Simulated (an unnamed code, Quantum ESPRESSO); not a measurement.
# BaO, rock salt type, strained in the (001) plane: the gap on the mesh at a withheld member of a series

**Set-up.** Quantum ESPRESSO 7.5, PBE, PseudoDojo norm-conserving. The cubic cell is relaxed first; each member is held at its strain in the plane while the axis along [001] relaxes. pwcond (ikind = 0) gives the complex bands along [001] at three points across. Fixed occupations. The series steps biaxial strain in the plane.

| biaxial strain in the plane | gap on the mesh (eV) |
| --- | --- |
| -4 % | 1.725 |
| -3 % | 1.823 |
| -2 % | 1.917 |
| -1 % | 2.010 |
| 1 % | 2.038 |
| 2 % | 1.977 |
| 3 % | 1.921 |
| 4 % | 1.868 |

One more run was made and is withheld. What is the gap on the mesh at 0 %?

**Fit.** The rows at -1 % and 1 % give a slope of (2.038 − (2.010))/(1 − (−1)) = 0.014, so a straight line gives 2.024 eV. A parabola through these and the row at -2 % gives 2.050 eV.

**The withheld run.** 2.101 eV. The line misses by −0.077 and the parabola by −0.051 eV. Neither catches the point well; the series is not smooth on this step.

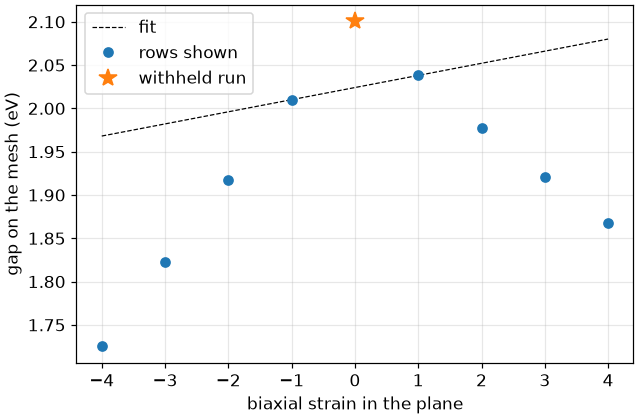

The rows shown, the fit and the withheld run.

**Limits.** Atoms keep their symmetric sites, so polar or tilted distortions are left out; semilocal gaps and decay constants are too small; no spin-orbit coupling; three points across.

Wall times in the study that this comes from, which may hold more runs than are used here (PBE, BaO, 4 atoms), all on 4 MPI ranks of Arm Neoverse V1, shared host:

| program | run | k-mesh | cutoff | runs | wall time |
| --- | --- | --- | --- | --- | --- |
| Quantum ESPRESSO's pw.x | cell relaxation | 6×6×6 | 90 Ry | 9 | 59 s to 2.8 min each |
| Quantum ESPRESSO's pw.x | SCF | 6×6×6 | 72 Ry | 9 | 20 to 29 s each |
| Quantum ESPRESSO's pwcond.x | complex bands | – | – | 9 | 2 to 2.6 min each |

Each time is that of one step. Some steps read the files of earlier runs, which need not all be listed here.
